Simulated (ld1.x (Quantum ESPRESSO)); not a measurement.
# A TM potential for W, from input to tests, part 2 of 2

Aim: build the potential from the settings below, then test how well it stands in for the atom: other configurations, scattering, ghost states and the plane-wave cutoff that it needs.

ld1.x (Quantum ESPRESSO) 7.5; LDA (PW92), scalar-relativistic. The steps go on from the part before.

**3. Transferability test**

W.test.in

```
 &input
   title='W', zed=74., rel=1, dft='PW', iswitch=2,
   config='[Xe] 4f14 5d4 6s2 6p0'
 /
 &test
   file_pseudo='W.UPF', nconf=10,
   configts(1)='5d4 6s2 6p0',
   configts(2)='5d4 6s1 6p0',
   configts(3)='5d4 6s0 6p0',
   configts(4)='5d3 6s0 6p0',
   configts(5)='5d4 6s1 6p1',
   configts(6)='5d5 6s0 6p0',
   configts(7)='5d5 6s1 6p0',
   configts(8)='5d3 6s2 6p1',
   configts(9)='5d4 6s2 6p0', lsdts(9)=1,
   configts(10)='5d4 6s1 6p0', lsdts(10)=1
 /
```

Started as:

```console
ld1.x < W.test.in > W.test.out
```

W.test.out, the pseudopotential blocks, each with the warnings that came before it:

```text
     ---------------------- Testing the pseudopotential ----------------------

     W
     scalar relativistic calculation

     atomic number is 74.00   valence charge is  6.00
     dft =PW   lsd =0 sic =0 latt =0  beta=0.20 tr2=1.0E-14
     mesh =1273 r(mesh) =  99.08072 xmin = -7.00 dx = 0.01250

     n l     nl             e AE (Ry)        e PS (Ry)    De AE-PS (Ry)
     3 2     5D   1( 4.00)       -0.34392       -0.34392        0.00000
     1 0     6S   1( 2.00)       -0.43387       -0.43387        0.00000
     2 1     6P   1( 0.00)       -0.10752       -0.10752       -0.00000

     eps = 8.9E-15  iter = 16

     Etot =  -32266.189607 Ry,  -16133.094803 Ha, -439003.874037 eV
     Etotps =   -14.712108 Ry,      -7.356054 Ha,    -200.168429 eV

     Ekin =      12.975667 Ry,       6.487834 Ha,     176.542949 eV
     Encl =     -38.796834 Ry,     -19.398417 Ha,    -527.857820 eV
     Ehrt =      13.478285 Ry,       6.739143 Ha,     183.381410 eV
     Ecxc =      -3.316271 Ry,      -1.658135 Ha,     -45.120165 eV
     Epseu=       0.947044 Ry,       0.473522 Ha,      12.885196 eV

     ---------------------- End of pseudopotential test ----------------------

     Warning: n=2, l=1 expected 0 nodes, found 1
     ---------------------- Testing the pseudopotential ----------------------

     W
     scalar relativistic calculation

     atomic number is 74.00   valence charge is  6.00
     dft =PW   lsd =0 sic =0 latt =0  beta=0.20 tr2=1.0E-14
     mesh =1273 r(mesh) =  99.08072 xmin = -7.00 dx = 0.01250

     n l     nl             e AE (Ry)        e PS (Ry)    De AE-PS (Ry)
     3 2     5D   1( 4.00)       -0.88164       -0.88027       -0.00137
     1 0     6S   1( 1.00)       -0.91714       -0.91570       -0.00144
     2 1     6P   1( 0.00)       -0.51389       -0.60359        0.08970  !

     eps = 4.9E-15  iter = 11

     Etot =  -32265.518907 Ry,  -16132.759454 Ha, -438994.748703 eV
     Etotps =   -14.041753 Ry,      -7.020876 Ha,    -191.047777 eV
     dEtot_ae =       0.670700 Ry
     dEtot_ps =       0.670356 Ry,   Delta E=       0.000344 Ry

     Ekin =      13.474831 Ry,       6.737416 Ha,     183.334421 eV
     Encl =     -35.659193 Ry,     -17.829596 Ha,    -485.168032 eV
     Ehrt =      10.493593 Ry,       5.246796 Ha,     142.772601 eV
     Ecxc =      -2.915116 Ry,      -1.457558 Ha,     -39.662172 eV
     Epseu=       0.564132 Ry,       0.282066 Ha,       7.675404 eV

     ---------------------- End of pseudopotential test ----------------------

     ---------------------- Testing the pseudopotential ----------------------

     W
     scalar relativistic calculation

     atomic number is 74.00   valence charge is  6.00
     dft =PW   lsd =0 sic =0 latt =0  beta=0.20 tr2=1.0E-14
     mesh =1273 r(mesh) =  99.08072 xmin = -7.00 dx = 0.01250

     n l     nl             e AE (Ry)        e PS (Ry)    De AE-PS (Ry)
     3 2     5D   1( 4.00)       -1.48444       -1.47958       -0.00486
     1 0     6S   1( 0.00)       -1.44326       -1.43755       -0.00571  !
     2 1     6P   1( 0.00)       -0.96766       -0.96766        0.00000

     eps = 3.6E-17  iter =  7

     Etot =  -32264.341576 Ry,  -16132.170788 Ha, -438978.730305 eV
     Etotps =   -12.867254 Ry,      -6.433627 Ha,    -175.067903 eV
     dEtot_ae =       1.848030 Ry
     dEtot_ps =       1.844855 Ry,   Delta E=       0.003176 Ry

     Ekin =      13.954610 Ry,       6.977305 Ha,     189.862137 eV
     Encl =     -32.039289 Ry,     -16.019645 Ha,    -435.916735 eV
     Ehrt =       7.709966 Ry,       3.854983 Ha,     104.899427 eV
     Ecxc =      -2.492540 Ry,      -1.246270 Ha,     -33.912732 eV

     ---------------------- End of pseudopotential test ----------------------

     ---------------------- Testing the pseudopotential ----------------------

     W
     scalar relativistic calculation

     atomic number is 74.00   valence charge is  6.00
     dft =PW   lsd =0 sic =0 latt =0  beta=0.20 tr2=1.0E-14
     mesh =1273 r(mesh) =  99.08072 xmin = -7.00 dx = 0.01250

     n l     nl             e AE (Ry)        e PS (Ry)    De AE-PS (Ry)
     3 2     5D   1( 3.00)       -2.31060       -2.30389       -0.00671  !
     1 0     6S   1( 0.00)       -2.10579       -2.09305       -0.01274  !
     2 1     6P   1( 0.00)       -1.53860       -1.53860        0.00000

     eps = 5.6E-16  iter =  7

     Etot =  -32262.452289 Ry,  -16131.226144 Ha, -438953.025236 eV
     Etotps =   -10.983197 Ry,      -5.491599 Ha,    -149.434012 eV
     dEtot_ae =       3.737318 Ry
     dEtot_ps =       3.728911 Ry,   Delta E=       0.008407 Ry

     Ekin =      11.618463 Ry,       5.809231 Ha,     158.077239 eV
     Encl =     -25.404715 Ry,     -12.702358 Ha,    -345.648762 eV
     Ehrt =       4.628311 Ry,       2.314156 Ha,      62.971380 eV
     Ecxc =      -1.825256 Ry,      -0.912628 Ha,     -24.833868 eV

     ---------------------- End of pseudopotential test ----------------------

     BEWARE! Errors in PS-KS equations
     Warning: n=3, l=2 expected 0 nodes, found 1
     ---------------------- Testing the pseudopotential ----------------------

     W
     scalar relativistic calculation

     atomic number is 74.00   valence charge is  6.00
     dft =PW   lsd =0 sic =0 latt =0  beta=0.20 tr2=1.0E-14
     mesh =1273 r(mesh) =  99.08072 xmin = -7.00 dx = 0.01250

     n l     nl             e AE (Ry)        e PS (Ry)    De AE-PS (Ry)
     3 2     5D   1( 4.00)       -0.44864       -0.88027        0.43163  !
     1 0     6S   1( 1.00)       -0.51228       -0.91570        0.40342  !
     2 1     6P   1( 1.00)       -0.16546       -0.16525       -0.00021

     eps = 9.2E-15  iter = 36

     Etot =  -32265.853634 Ry,  -16132.926817 Ha, -438999.302891 eV
     Etotps =   -14.207004 Ry,      -7.103502 Ha,    -193.296135 eV
     dEtot_ae =       0.335973 Ry
     dEtot_ps =       0.505104 Ry,   Delta E=      -0.169131 Ry

     Ekin =      13.309580 Ry,       6.654790 Ha,     181.086063 eV
     Encl =     -35.659193 Ry,     -17.829596 Ha,    -485.168031 eV
     Ehrt =      10.493593 Ry,       5.246796 Ha,     142.772600 eV
     Ecxc =      -2.915116 Ry,      -1.457558 Ha,     -39.662172 eV
     Epseu=       0.564132 Ry,       0.282066 Ha,       7.675404 eV

     ---------------------- End of pseudopotential test ----------------------

     ---------------------- Testing the pseudopotential ----------------------

     W
     scalar relativistic calculation

     atomic number is 74.00   valence charge is  6.00
     dft =PW   lsd =0 sic =0 latt =0  beta=0.20 tr2=1.0E-14
     mesh =1273 r(mesh) =  99.08072 xmin = -7.00 dx = 0.01250

     n l     nl             e AE (Ry)        e PS (Ry)    De AE-PS (Ry)
     3 2     5D   1( 5.00)       -0.76657       -0.76312       -0.00344
     1 0     6S   1( 0.00)       -0.85431       -0.85292       -0.00139
     2 1     6P   1( 0.00)       -0.47355       -0.47482        0.00127

     eps = 1.6E-15  iter =  9

     Etot =  -32265.456729 Ry,  -16132.728364 Ha, -438993.902722 eV
     Etotps =   -13.978238 Ry,      -6.989119 Ha,    -190.183614 eV
     dEtot_ae =       0.732878 Ry
     dEtot_ps =       0.733870 Ry,   Delta E=      -0.000992 Ry

     Ekin =      15.457509 Ry,       7.728755 Ha,     210.310126 eV
     Encl =     -37.457993 Ry,     -18.728997 Ha,    -509.641960 eV
     Ehrt =      11.103404 Ry,       5.551702 Ha,     151.069508 eV
     Ecxc =      -3.081158 Ry,      -1.540579 Ha,     -41.921289 eV

     ---------------------- End of pseudopotential test ----------------------

     ---------------------- Testing the pseudopotential ----------------------

     W
     scalar relativistic calculation

     atomic number is 74.00   valence charge is  6.00
     dft =PW   lsd =0 sic =0 latt =0  beta=0.20 tr2=1.0E-14
     mesh =1273 r(mesh) =  99.08072 xmin = -7.00 dx = 0.01250

     n l     nl             e AE (Ry)        e PS (Ry)    De AE-PS (Ry)
     3 2     5D   1( 5.00)       -0.25865       -0.25752       -0.00113
     1 0     6S   1( 1.00)       -0.39415       -0.39452        0.00037
     2 1     6P   1( 0.00)       -0.09181       -0.09234        0.00053

     eps = 5.8E-15  iter = 10

     Etot =  -32266.076174 Ry,  -16133.038087 Ha, -439002.330704 eV
     Etotps =   -14.597582 Ry,      -7.298791 Ha,    -198.610227 eV
     dEtot_ae =       0.113433 Ry
     dEtot_ps =       0.114526 Ry,   Delta E=      -0.001093 Ry

     Ekin =      14.711187 Ry,       7.355594 Ha,     200.155900 eV
     Encl =     -40.276244 Ry,     -20.138122 Ha,    -547.986220 eV
     Ehrt =      13.961601 Ry,       6.980800 Ha,     189.957255 eV
     Ecxc =      -3.432113 Ry,      -1.716057 Ha,     -46.696281 eV
     Epseu=       0.437987 Ry,       0.218994 Ha,       5.959118 eV

     ---------------------- End of pseudopotential test ----------------------

     BEWARE! Errors in PS-KS equations
     ---------------------- Testing the pseudopotential ----------------------

     W
     scalar relativistic calculation

     atomic number is 74.00   valence charge is  6.00
     dft =PW   lsd =0 sic =0 latt =0  beta=0.20 tr2=1.0E-14
     mesh =1273 r(mesh) =  99.08072 xmin = -7.00 dx = 0.01250

     n l     nl             e AE (Ry)        e PS (Ry)    De AE-PS (Ry)
     3 2     5D   1( 3.00)       -0.55471       -1.01198        0.45727  !
     1 0     6S   1( 2.00)       -0.55831       -0.98281        0.42451  !
     2 1     6P   1( 1.00)       -0.18372       -0.18372        0.00000

     eps = 9.5E-15  iter = 30

     Etot =  -32265.887863 Ry,  -16132.943931 Ha, -438999.768604 eV
     Etotps =   -14.229388 Ry,      -7.114694 Ha,    -193.600685 eV
     dEtot_ae =       0.301744 Ry
     dEtot_ps =       0.482720 Ry,   Delta E=      -0.180977 Ry

     Ekin =      10.980111 Ry,       5.490055 Ha,     149.392019 eV
     Encl =     -33.554008 Ry,     -16.777004 Ha,    -456.525541 eV
     Ehrt =       9.881648 Ry,       4.940824 Ha,     134.446674 eV
     Ecxc =      -2.752659 Ry,      -1.376330 Ha,     -37.451835 eV
     Epseu=       1.215520 Ry,       0.607760 Ha,      16.537998 eV

     ---------------------- End of pseudopotential test ----------------------

     ---------------------- Testing the pseudopotential ----------------------

     W
     scalar relativistic calculation

     atomic number is 74.00   valence charge is  6.00
     dft =PW   lsd =1 sic =0 latt =0  beta=0.20 tr2=1.0E-14
     mesh =1273 r(mesh) =  99.08072 xmin = -7.00 dx = 0.01250

     n l     nl             e AE (Ry)        e PS (Ry)    De AE-PS (Ry)
     3 2     5D   1( 4.00)       -0.39817       -0.42905        0.03087  !
     1 0     6S   1( 1.00)       -0.47044       -0.47537        0.00493
     2 1     6P   1( 0.00)       -0.12346       -0.15492        0.03145  !
     3 2     5D   2( 0.00)       -0.24698       -0.11371       -0.13327  !
     1 0     6S   2( 1.00)       -0.37358       -0.34525       -0.02833  !
     2 1     6P   2( 0.00)       -0.08414       -0.08414        0.00000

     eps = 6.5E-15  iter = 15

     Etot =  -32266.339840 Ry,  -16133.169920 Ha, -439005.918070 eV
     Etotps =   -15.021034 Ry,      -7.510517 Ha,    -204.371574 eV
     dEtot_ae =      -0.150234 Ry
     dEtot_ps =      -0.308925 Ry,   Delta E=       0.158692 Ry

     Ekin =      13.567207 Ry,       6.783603 Ha,     184.591251 eV
     Encl =     -39.424448 Ry,     -19.712224 Ha,    -536.396938 eV
     Ehrt =      13.640061 Ry,       6.820030 Ha,     185.582482 eV
     Ecxc =      -3.680521 Ry,      -1.840261 Ha,     -50.076045 eV
     Epseu=       0.876668 Ry,       0.438334 Ha,      11.927676 eV

     ---------------------- End of pseudopotential test ----------------------

     ---------------------- Testing the pseudopotential ----------------------

     W
     scalar relativistic calculation

     atomic number is 74.00   valence charge is  6.00
     dft =PW   lsd =1 sic =0 latt =0  beta=0.20 tr2=1.0E-14
     mesh =1273 r(mesh) =  99.08072 xmin = -7.00 dx = 0.01250

     n l     nl             e AE (Ry)        e PS (Ry)    De AE-PS (Ry)
     3 2     5D   1( 4.00)       -0.94696       -0.97103        0.02406  !
     1 0     6S   1( 1.00)       -0.97231       -0.97052       -0.00179
     2 1     6P   1( 0.00)       -0.54838       -0.54838        0.00000
     3 2     5D   2( 0.00)       -0.74641       -0.44227       -0.30414  !
     1 0     6S   2( 0.00)       -0.79176       -0.66953       -0.12224  !
     2 1     6P   2( 0.00)       -0.42750       -0.42750        0.00000

     eps = 1.2E-16  iter =  9

     Etot =  -32265.754730 Ry,  -16132.877365 Ha, -438997.957235 eV
     Etotps =   -14.479128 Ry,      -7.239564 Ha,    -196.998577 eV
     dEtot_ae =       0.434877 Ry
     dEtot_ps =       0.232980 Ry,   Delta E=       0.201897 Ry

     Ekin =      13.901272 Ry,       6.950636 Ha,     189.136438 eV
     Encl =     -36.285432 Ry,     -18.142716 Ha,    -493.688458 eV
     Ehrt =      10.717461 Ry,       5.358730 Ha,     145.818484 eV
     Ecxc =      -3.418347 Ry,      -1.709173 Ha,     -46.508978 eV
     Epseu=       0.605918 Ry,       0.302959 Ha,       8.243937 eV

     ---------------------- End of pseudopotential test ----------------------
```

2 tests gave no usable energy difference (5d4 6s1 6p1; 5d3 6s2 6p1).

The tests as a table, with energies relative to 5d4 6s2 6p0. Spin-polarised rows fill open shells by Hund's rule and count from the unpolarised reference. A star marks tests that logged a warning. The frozen-core shift comes from a second all-electron run, not shown, with the core orbitals held at their reference shape; it is that run's ΔE less the relaxed one.

| valence configuration | charge | ΔE all-electron (eV) | error AE − PS (meV) | frozen-core shift (meV) |
| --- | --- | --- | --- | --- |
| 5d4 6s1 6p0 * | +1 | 9.125 | +4.7 | +3.9 |
| 5d4 6s0 6p0 | +2 | 25.144 | +43 | +17 |
| 5d3 6s0 6p0 | +3 | 50.849 | +114 | +181 |
| 5d5 6s0 6p0 | +1 | 9.971 | -13 | +35 |
| 5d5 6s1 6p0 | 0 | 1.543 | -15 | +24 |
| 5d4 6s2 6p0 (spin-polarised) | 0 | -2.044 | +2159 | +30 |
| 5d4 6s1 6p0 (spin-polarised) | +1 | 5.917 | +2747 | +45 |

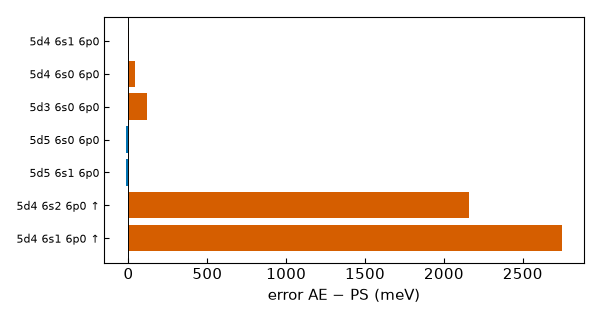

Error of the potential in each test configuration; ↑ marks spin-polarised tests.

**4. Logarithmic derivatives**

Taken from the files of the generation run. The phase is arctan(r·u′/u) with u = r·R, unwrapped, with energies in Ry. A pole is an energy at which the radial function vanishes at the test radius. The pseudo phase is shifted by a multiple of π to meet the all-electron one at the reference energy. Levels narrower than the energy grid can be missing from the poles. The last column is the largest difference on the grid between −1 and +1 Ry.

| channel | radius (bohr) | reference (Ry) | poles AE | poles PS | window around the reference with phases within 0.05 rad (Ry) | largest difference near zero (rad) |
| --- | --- | --- | --- | --- | --- | --- |
| s | 4.01 | -0.43 | -0.06, 3.25 | -0.06, 2.96 | below 1.1 | 0.015 |
| p | 4.01 | -0.11 | 0.70, 4.28 | -0.45, 0.72, 4.08 | -0.4 to 2.0 | 3.135 |
| d | 4.01 | -0.34 | -0.26, 2.11 | -0.26, 2.11 | below 3.8 | 0.001 |

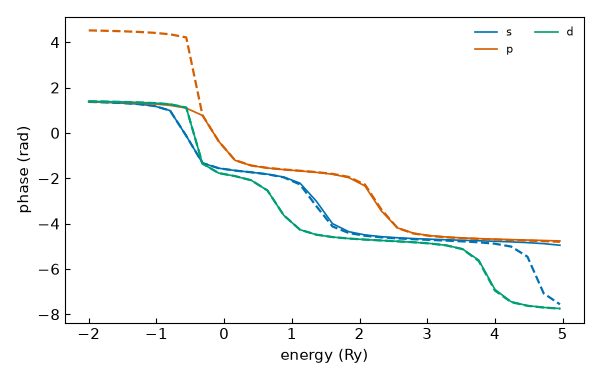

All-electron (solid) and pseudo (dashed) phases against energy.

**5. Cutoff and ghost test in a Bessel basis**

A separate test, outside the generator: the pseudo-atom's Hamiltonian at the reference potential is diagonalised in spherical Bessel functions j_l(qr) that vanish at 20 bohr, with q² up to the cutoff.

All-electron valence levels (Ry): 6s -0.4339, 6p -0.1075, 5d -0.3439. The lowest levels of each channel (Ry) by cutoff; the last column sums, over occupied levels, occupation times the distance from the level at 400 Ry. A positive value at high cutoff is not a bound level.

```csv
cutoff (Ry),s #1,s #2,p #1,p #2,d #1,f #1,Σ f·Δε (mRy)
8,-1.5347,-0.4221,-0.1075,0.0504,-0.0903,0.1110,1037.9
12,-2.6318,-0.4309,-0.1075,0.0495,-0.2159,0.1110,518.3
18,-3.0674,-0.4332,-0.3429,-0.1075,-0.3138,0.1110,121.6
25,-3.1061,-0.4334,-0.4428,-0.1075,-0.3387,0.1110,21.9
30,-3.1068,-0.4337,-0.4529,-0.1075,-0.3431,0.1110,3.8
35,-3.1071,-0.4338,-0.4543,-0.1075,-0.3438,0.1110,0.6
45,-3.1075,-0.4338,-0.4545,-0.1075,-0.3439,0.1110,0.3
400,-3.1077,-0.4339,-0.4548,-0.1075,-0.3439,0.1110,0.0
```

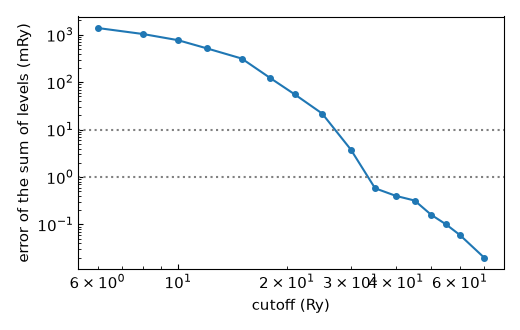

Occupation-weighted error of the valence levels against the cutoff; the dotted lines mark 10 and 1 mRy.

The sum stays within 10 mRy from 30 Ry and within 1 mRy from 35 Ry. The sum leaves out empty levels, which can need more. Ghost test: ghost states, bound below the all-electron valence or empty levels of the same l: s at -42.3 eV, p at -6.2 eV.

**6. Outcome**

The summary covers parts 1 to 2.

| quantity | value |
| --- | --- |
| cutoffs for 10 and 1 mRy, occupied levels | 30 Ry and 35 Ry |
| bound ghosts | s at -42.28 eV, p at -6.19 eV |
| largest test error (AE − PS), unpolarised tests | +114 meV, for 5d3 6s0 6p0 (2 tests unsolved) |
| largest phase difference near zero energy, channels read | 3.135 rad |

It has a bound ghost (s, p), a state that the atom doesn't have, and that rules the file out. The worst unpolarised test, 5d3 6s0 6p0, is off by 114 meV on 50.8 eV; by total energies transferability rates as fair for so large an energy. That test lies far up in energy; among those under 40 eV, nearer to bonding, the largest error is 43 meV. The spin-polarised tests miss by far more, up to 2747 meV (5d4 6s1 6p0). Of the tests 2 gave no usable energy difference, which is a warning in itself. It counts as soft on the atom at that tolerance, with 30 Ry needed at the looser tolerance. The slowest occupied level is 5d: taken alone it needs 30 Ry to come within 1 mRy, against 18 Ry for 6s. Of the channels read, p scatters worst near zero energy, by up to 3.14 rad. A step near π is an extra or missing state, not a misfit of shape. The pseudo curves have a pole with no partner nearby in the atom's: p at -0.45 Ry. All of this concerns the isolated atom, not yet a solid.

Time and hardware: the calculation behind this took 3.6 s of wall time on one thread of Arm Neoverse V1. The machine was shared, so the time is rough.
